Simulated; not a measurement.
## Al$_{18}$W: nudged elastic band (part 2 of 2)

Al$_{18}$W (slab, 19 atoms in the cell); DFT PBE-D3(BJ), scalar-relativistic, plane waves, PAW, PAW set soft_1, no spin polarisation; cutoff 420 eV, 4×3×1 k-mesh, Gaussian smearing of 0.1 eV. The input holds or restrains some coordinates. It belongs to a series of runs on one base structure; here: band between the two ends.

Geometry of the input (Å; fractional positions):
```
5.7276  0.0000  0.0000
4.2957  7.4403  0.0000
0.0000  0.0000  17.6765
Al 0.1667  0.1111  0.0566
Al 0.6667  0.1111  0.0566
Al 0.1667  0.4444  0.0566
Al 0.6667  0.4444  0.0566
Al 0.1667  0.7778  0.0566
Al 0.6667  0.7778  0.0566
Al -0.1750  0.2257  0.1837
Al 0.3250  0.2217  0.1872
Al -0.1616  0.5537  0.1879
Al 0.3299  0.5590  0.1893
Al -0.1757  0.8855  0.1898
Al 0.3227  0.8892  0.1911
Al -0.0706  0.0381  0.3102
Al 0.4896  -0.0008  0.3226
Al 0.0104  0.3225  0.3203
Al 0.4714  0.3494  0.3147
Al 0.0621  0.6970  0.3408
Al 0.5807  0.6441  0.3214
W  0.2634  0.8788  0.4088
```

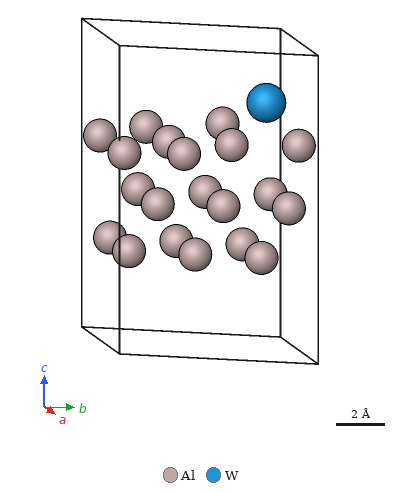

Fig. 1: The input geometry (spheres-only view of the cell of the calculation, with the vacuum cut short, seen slightly off an axis). An atom can appear more than once, as a periodic image.

Output, continued:
```
--- Forces (eV/Å), atoms counted from 1 ---
  atom   1  Al     0.02798751     0.01626270    -0.05982551
  atom   2  Al    -0.04049073     0.08075776    -0.00539924
  atom   3  Al     0.02198818     0.06107901     0.10119492
  atom   4  Al    -0.03796822     0.06658597     0.15596282
  atom   5  Al     0.10469302    -0.17038773    -0.15170980
[...]
  atom   6  Al    -0.08070923    -0.04998581    -0.04519122
  atom   7  Al     0.00106130    -0.00213327    -0.00158931
  atom   8  Al    -0.00243041     0.00358499    -0.00025605
  atom   9  Al     0.00033961     0.00183818    -0.00004062
  atom  10  Al     0.00253290     0.00150051    -0.00704208
  atom  11  Al    -0.00414778     0.00051575     0.00279249
  atom  12  Al    -0.00042376    -0.00415404    -0.00258593
  atom  13  Al    -0.00546038     0.01158683     0.01784641
  atom  14  Al     0.00923125     0.00029694    -0.00983041
  atom  15  Al     0.00454823    -0.00168685     0.00022211
  atom  16  Al    -0.00521077    -0.00418625     0.00555619
  atom  17  Al     0.00249167    -0.00024599     0.00280571
  atom  18  Al     0.00262847    -0.01727870    -0.00496358
  atom  19  W     -0.00068149     0.00607427     0.00221014
  max |Σ_I F_I| component: 1.57e-4 eV/Å
--- Band table (eV; the first three rows and the last of 7) ---
  k-point 0: bands = ["-72.0606", "-36.3853", "-36.3470", "-36.2701", "-9.0518", "-7.4260", "-6.4617", "-6.3442", "-5.0401", "-4.9024", "-4.7397", "-4.5035", "-4.4525", "-3.2237", "-3.2004", "-3.0552", "-2.8529", "-2.4990", "-2.3813", "-2.0405", "-1.8631", "-1.4837", "-0.9891", "-0.8562", "-0.5155", "-0.4378", "0.1497", "0.2382", "0.4107", "0.4798", "0.6167", "0.6506", "0.8614", "1.0858", "1.1600", "1.5475", "1.6894", "1.8781", "1.9113", "2.1338", "2.6645", "2.7522", "2.9223", "2.9884", "3.2274", "3.2556", "3.4984", "3.6692", "3.7989", "3.9857", "4.1195", "4.1769", "4.3327"]
  k-point 1: bands = ["-72.0606", "-36.3853", "-36.3470", "-36.2701", "-8.7657", "-7.8524", "-7.1379", "-6.2309", "-4.7591", "-4.6207", "-4.4120", "-4.2249", "-3.8774", "-3.7067", "-3.1210", "-2.8599", "-2.7248", "-2.4947", "-2.2060", "-1.9450", "-1.7235", "-1.6372", "-1.0839", "-0.9073", "-0.8544", "-0.7006", "-0.4855", "-0.3682", "-0.0803", "0.1190", "0.4221", "0.7207", "0.9431", "1.1352", "1.2708", "1.5166", "1.6780", "1.9322", "2.0829", "2.2147", "2.4878", "2.6280", "2.8058", "2.8687", "3.0164", "3.3345", "3.5690", "3.7679", "3.8358", "4.4883", "4.6615", "4.8290", "4.8622"]
  k-point 2: bands = ["-72.0606", "-36.3853", "-36.3470", "-36.2701", "-8.6814", "-7.0898", "-6.9872", "-6.0831", "-5.6956", "-5.3932", "-5.0700", "-4.6932", "-4.4774", "-4.0820", "-3.5108", "-3.0151", "-2.2985", "-2.1293", "-1.8531", "-1.6800", "-1.3468", "-1.1936", "-0.8875", "-0.4669", "-0.2918", "-0.1404", "-0.0558", "0.0932", "0.2282", "0.5374", "0.5810", "0.9362", "0.9855", "1.1173", "1.2169", "1.2648", "1.7232", "1.8564", "2.0375", "2.1754", "2.3254", "2.5533", "2.8688", "2.9754", "3.3348", "3.5631", "3.8071", "3.8948", "4.1523", "4.3451", "4.4664", "4.5513", "4.7043"]
  k-point 6: bands = ["-72.0606", "-36.3853", "-36.3470", "-36.2701", "-7.9565", "-7.6928", "-6.6118", "-6.3186", "-6.0930", "-5.5234", "-5.1202", "-4.9479", "-4.0038", "-3.9370", "-3.6797", "-3.6033", "-3.4616", "-2.6565", "-2.0777", "-1.6378", "-1.2631", "-1.1003", "-0.7630", "-0.5225", "0.0115", "0.1462", "0.4850", "0.5524", "0.6945", "0.9884", "1.1630", "1.3030", "1.3821", "1.5210", "1.6582", "1.9212", "1.9610", "2.1631", "2.3002", "2.4156", "2.5917", "2.8356", "2.9216", "3.1562", "3.3154", "3.4921", "3.6185", "3.8250", "4.0655", "4.2167", "4.3165", "4.5323", "4.6419"]
this run last wrote the band of iteration 11 to [file]; this run last wrote the band within `neb.f_tol` of iteration 9 to [file]
--- NEB band (6 images, 11 band iterations, 340 SCF iterations) ---
  forward barrier  = 0.353697 eV
  backward barrier = 0.353385 eV
  lagrangian_above_aufbau_ev (what the smearing adds, to first order; not taken off the barriers): saddle image -0.029979 eV, end points -0.030677 and -0.030405 eV
  climbing image's point = of an order that was not read
  energies are F+E_penalty+E_count in eV, relative to image 0
  image     s (Å)  Δ vs image 0  max|band force component| (eV/Å)
      0    0.0000      0.000000                                 —
      1    0.8244      0.182273                          5.486e-3
      2    1.6488      0.213441                          1.839e-2
  *   3    2.4733      0.353697                          1.795e-2
      4    3.5482      0.122194                          1.432e-2
      5    4.6230      0.000312                                 —
  climbing-image geometry (image 3):
  cell:  # Å, volume = 753.2847 Å³
    - [5.727565, 0.0, 0.0]
    - [4.295674, 7.440325, 0.0]
    - [0.0, 0.0, 17.676537]
  atoms:
    - { symbol: Al, position: [0.16666667600000004, 0.11111110599999999, 0.056572181999999985] }
    - { symbol: Al, position: [0.66666667, 0.11111110599999999, 0.056572181999999985] }
    - { symbol: Al, position: [0.1666666640000002, 0.44444442999999995, 0.056572181999999985] }
    - { symbol: Al, position: [0.6666666580000001, 0.44444442999999995, 0.056572181999999985] }
    - { symbol: Al, position: [0.16666665200000008, 0.7777777939999999, 0.056572181999999985] }
    - { symbol: Al, position: [0.6666666460000003, 0.7777777939999999, 0.056572181999999985] }
    - { symbol: Al, position: [-0.17630218588488378, 0.2239195050814503, 0.19174125105172599] }
    - { symbol: Al, position: [0.3203789955139853, 0.22927206552801763, 0.18442307170102448] }
    - { symbol: Al, position: [-0.17516908010100138, 0.5532538109927673, 0.19841543581324866] }
    - { symbol: Al, position: [0.33388188277111774, 0.553914344905935, 0.19639321881041305] }
    - { symbol: Al, position: [-0.14768044318939022, 0.8799080301427861, 0.18392214417035044] }
    - { symbol: Al, position: [0.3326703015856908, 0.88533641929131, 0.1843349978435888] }
    - { symbol: Al, position: [-0.017946537489848525, 0.0011662081627905239, 0.31830209791324493] }
    - { symbol: Al, position: [0.5246523060579293, -0.008010959951463536, 0.29797841124804314] }
    - { symbol: Al, position: [-0.05041588509093978, 0.3310021164119576, 0.33592824966965107] }
    - { symbol: Al, position: [0.45465858253865077, 0.3205378007635051, 0.3315444258699074] }
    - { symbol: Al, position: [0.00424327287222398, 0.659019865887166, 0.3245323108316275] }
    - { symbol: Al, position: [0.4750427123606281, 0.7045382258306891, 0.3460185990770368] }
    - { symbol: W, position: [0.2726395298507741, 1.0379659452668921, 0.41238904621731604] }
```

The last band as extended XYZ (Å, eV, eV/Å):
```
19
Lattice="5.7276 0.0000 0.0000 4.2957 7.4403 0.0000 0.0000 0.0000 17.6765" Properties=species:S:1:pos:R:3:forces:R:3 image=0 energy=-20056.96618
Al    1.4319    0.8267    1.0000    0.0819   0.0262  -0.0516
Al    4.2957    0.8267    1.0000   -0.1080  -0.0083   0.0078
Al    2.8638    3.3068    1.0000    0.1014  -0.0417   0.0638
Al    5.7276    3.3068    1.0000   -0.1114   0.0795  -0.0361
Al    4.2957    5.7869    1.0000    0.0173  -0.0865  -0.0150
Al    7.1595    5.7869    1.0000    0.0153   0.0298   0.0207
Al   -0.0330    1.6793    3.2466   -0.0015  -0.0013   0.0029
Al    2.8138    1.6497    3.3097   -0.0016   0.0005   0.0003
Al    1.4533    4.1198    3.3212   -0.0001   0.0050   0.0021
Al    4.2910    4.1591    3.3453   -0.0022   0.0031  -0.0016
Al    2.7972    6.5884    3.3553    0.0005   0.0001  -0.0014
Al    5.6682    6.6161    3.3785    0.0017  -0.0010   0.0042
Al   -0.2408    0.2837    5.4837    0.0035  -0.0079   0.0029
Al    2.8010   -0.0058    5.7026   -0.0032  -0.0046   0.0088
Al    1.4451    2.3999    5.6621    0.0026  -0.0053   0.0041
Al    4.2007    2.5994    5.5630    0.0025  -0.0130  -0.0003
Al    3.3500    5.1858    6.0241   -0.0008   0.0059  -0.0015
Al    6.0929    4.7923    5.6820   -0.0017   0.0140   0.0083
W     5.2836    6.5388    7.2257    0.0037   0.0054  -0.0184
19
Lattice="5.7276 0.0000 0.0000 4.2957 7.4403 0.0000 0.0000 0.0000 17.6765" Properties=species:S:1:pos:R:3:forces:R:3 image=1 energy=-20056.78390
Al    1.4319    0.8267    1.0000    0.0919   0.0547  -0.0604
Al    4.2957    0.8267    1.0000   -0.1048   0.0573  -0.0117
Al    2.8638    3.3068    1.0000    0.0777  -0.0036   0.1991
Al    5.7276    3.3068    1.0000   -0.0675   0.1431   0.0473
Al    4.2957    5.7869    1.0000    0.0367  -0.1438  -0.1440
Al    7.1595    5.7869    1.0000   -0.0213  -0.0592  -0.0288
Al   -0.0097    1.7113    3.2641   -0.0024   0.0218  -0.0306
Al    2.8102    1.6831    3.3331   -0.0097  -0.0153   0.0125
Al    1.4367    4.1275    3.5079    0.0317   0.0052   0.0090
Al    4.2836    4.1657    3.3838    0.0053   0.0024  -0.0038
Al    2.8014    6.5834    3.2615   -0.0188   0.0037   0.0001
Al    5.6944    6.6141    3.2921   -0.0036   0.0020   0.0046
Al   -0.2371    0.1322    5.3393   -0.0325   0.0720  -0.0687
Al    2.8724   -0.0290    5.5325   -0.0388  -0.0225   0.0566
Al    1.3559    2.1869    6.0529   -0.0095  -0.0134   0.0166
Al    4.2065    2.5572    5.6126   -0.0352   0.0118  -0.0206
Al    3.1200    5.1012    5.9774    0.1446   0.1030   0.0873
Al    5.9328    4.8705    5.8615    0.0997  -0.0815  -0.0222
W     5.4211    6.9731    7.2243   -0.1437  -0.1377  -0.0424
19
Lattice="5.7276 0.0000 0.0000 4.2957 7.4403 0.0000 0.0000 0.0000 17.6765" Properties=species:S:1:pos:R:3:forces:R:3 image=2 energy=-20056.75274
Al    1.4319    0.8267    1.0000    0.0706   0.0449  -0.0358
Al    4.2957    0.8267    1.0000   -0.0853   0.1010   0.0287
Al    2.8638    3.3068    1.0000    0.0570   0.0163   0.1241
Al    5.7276    3.3068    1.0000   -0.0395   0.0962   0.1060
Al    4.2957    5.7869    1.0000    0.0562  -0.1789  -0.1203
Al    7.1595    5.7869    1.0000   -0.0737  -0.0456  -0.0644
Al   -0.0045    1.6617    3.3370    0.0019   0.0012  -0.0034
Al    2.8362    1.7198    3.3022    0.0021   0.0034  -0.0008
Al    1.3622    4.1167    3.4872   -0.0008   0.0007  -0.0017
Al    4.2703    4.1656    3.3917   -0.0005   0.0058  -0.0109
Al    2.8476    6.5767    3.2649   -0.0059   0.0007  -0.0029
Al    5.7064    6.6127    3.2752    0.0027   0.0009   0.0009
Al   -0.1558   -0.0426    5.5145   -0.0082   0.0025   0.0081
Al    2.9545    0.0220    5.4052   -0.0135   0.0118   0.0094
Al    1.3794    2.2251    6.0139    0.0235  -0.0155   0.0070
Al    4.2916    2.5344    5.6583    0.0344   0.0175  -0.0233
Al    2.7747    4.8628    5.7707   -0.0052  -0.0003   0.0033
Al    5.6963    5.0720    5.9145   -0.0098  -0.0152  -0.0216
W     5.7734    7.2939    7.3125   -0.0060  -0.0475  -0.0024
19
Lattice="5.7276 0.0000 0.0000 4.2957 7.4403 0.0000 0.0000 0.0000 17.6765" Properties=species:S:1:pos:R:3:forces:R:3 image=3 energy=-20056.61248
Al    1.4319    0.8267    1.0000    0.0280   0.0163  -0.0598
Al    4.2957    0.8267    1.0000   -0.0405   0.0808  -0.0054
Al    2.8638    3.3068    1.0000    0.0220   0.0611   0.1012
Al    5.7276    3.3068    1.0000   -0.0380   0.0666   0.1560
Al    4.2957    5.7869    1.0000    0.1047  -0.1704  -0.1517
Al    7.1595    5.7869    1.0000   -0.0807  -0.0500  -0.0452
Al   -0.0479    1.6660    3.3893    0.0011  -0.0021  -0.0016
Al    2.8199    1.7059    3.2600   -0.0024   0.0036  -0.0003
Al    1.3733    4.1164    3.5073    0.0003   0.0018   0.0000
Al    4.2918    4.1213    3.4716    0.0025   0.0015  -0.0070
Al    2.9339    6.5468    3.2511   -0.0041   0.0005   0.0028
Al    5.7085    6.5872    3.2584   -0.0004  -0.0042  -0.0026
Al   -0.0978    0.0087    5.6265   -0.0055   0.0116   0.0178
Al    2.9706   -0.0596    5.2672    0.0092   0.0003  -0.0098
Al    1.1331    2.4628    5.9380    0.0045  -0.0017   0.0002
Al    3.9810    2.3849    5.8606   -0.0052  -0.0042   0.0056
Al    2.8552    4.9033    5.7366    0.0025  -0.0002   0.0028
Al    5.7473    5.2420    6.1164    0.0026  -0.0173  -0.0050
W     6.0203    7.7228    7.2896   -0.0007   0.0061   0.0022
19
Lattice="5.7276 0.0000 0.0000 4.2957 7.4403 0.0000 0.0000 0.0000 17.6765" Properties=species:S:1:pos:R:3:forces:R:3 image=4 energy=-20056.84398
Al    1.4319    0.8267    1.0000    0.0251  -0.0117   0.0160
Al    4.2957    0.8267    1.0000   -0.0070   0.0487  -0.0099
Al    2.8638    3.3068    1.0000    0.0088   0.0350   0.0468
Al    5.7276    3.3068    1.0000   -0.0711  -0.0072   0.0812
Al    4.2957    5.7869    1.0000    0.0846  -0.1318  -0.0233
Al    7.1595    5.7869    1.0000   -0.0700  -0.0457   0.0000
Al   -0.0908    1.6201    3.3811   -0.0111  -0.0115   0.0007
Al    2.7866    1.6435    3.3207   -0.0106  -0.0122   0.0129
Al    1.3691    4.0954    3.3551   -0.0011  -0.0058  -0.0393
Al    4.2335    4.0632    3.3890   -0.0141  -0.0131  -0.0223
Al    2.9233    6.5613    3.2714   -0.0037   0.0011   0.0036
Al    5.7076    6.5617    3.2886   -0.0014  -0.0086   0.0074
Al    0.1133    0.0761    5.8008    0.0474   0.0181   0.0452
Al    2.9875   -0.2045    5.4070   -0.0015  -0.0372   0.0364
Al    1.0445    2.6577    5.7142   -0.0267   0.0451  -0.0495
Al    3.8810    2.3435    5.9450   -0.0197  -0.0050   0.0190
Al    2.8734    4.9330    5.6362    0.0049   0.0085  -0.0217
Al    5.6315    5.0506    5.7131   -0.0243  -0.0468  -0.0983
W     6.3338    8.4615    7.2774    0.0916   0.1803  -0.0051
19
Lattice="5.7276 0.0000 0.0000 4.2957 7.4403 0.0000 0.0000 0.0000 17.6765" Properties=species:S:1:pos:R:3:forces:R:3 image=5 energy=-20056.96587
Al    1.4319    0.8267    1.0000    0.0202  -0.0845  -0.0132
Al    4.2957    0.8267    1.0000    0.0182   0.0323   0.0189
Al    2.8638    3.3068    1.0000    0.0820   0.0280  -0.0545
Al    5.7276    3.3068    1.0000   -0.1029  -0.0082   0.0122
Al    4.2957    5.7869    1.0000    0.1059  -0.0426   0.0663
Al    7.1595    5.7869    1.0000   -0.1118   0.0794  -0.0296
Al   -0.0609    1.6298    3.3590   -0.0037  -0.0024  -0.0035
Al    2.8114    1.6579    3.3732   -0.0003   0.0010   0.0074
Al    1.4021    4.1590    3.2483   -0.0033   0.0001  -0.0030
Al    4.2504    4.1312    3.3100    0.0013  -0.0040  -0.0017
Al    2.8888    6.6018    3.3205    0.0003   0.0042  -0.0035
Al    5.7260    6.6414    3.3493   -0.0033  -0.0021  -0.0076
Al    0.4793    0.2266    6.0346    0.0164  -0.0049  -0.0060
Al    3.2240   -0.1649    5.6765   -0.0044  -0.0059   0.0056
Al    1.2034    2.7612    5.4871   -0.0052  -0.0023  -0.0036
Al    4.2372    2.4718    5.7087   -0.0079   0.0087   0.0014
Al    2.8877    4.8866    5.6541   -0.0062   0.0036   0.0167
Al    5.6419    5.0762    5.5660   -0.0012   0.0013  -0.0021
W     6.7185    9.0125    7.2318    0.0059  -0.0017  -0.0003
```

Summary:

| quantity | value |
| --- | --- |
| outcome | converged under the restraints of the input |
| highest image above the start | 0.354 eV |
| highest image above the end | 0.353 eV |
| electrons treated | 68 |
| hardware | 2 threads of Arm Neoverse V1, 24 GiB of memory available, shared host |
| wall time | 8.9 min (CPU time 18 min) |
| peak memory | 1.7 GiB |

Remarks:

Spin–orbit coupling is left out, which matters for W. Whether the highest image is a saddle point, and of what order, was not checked.
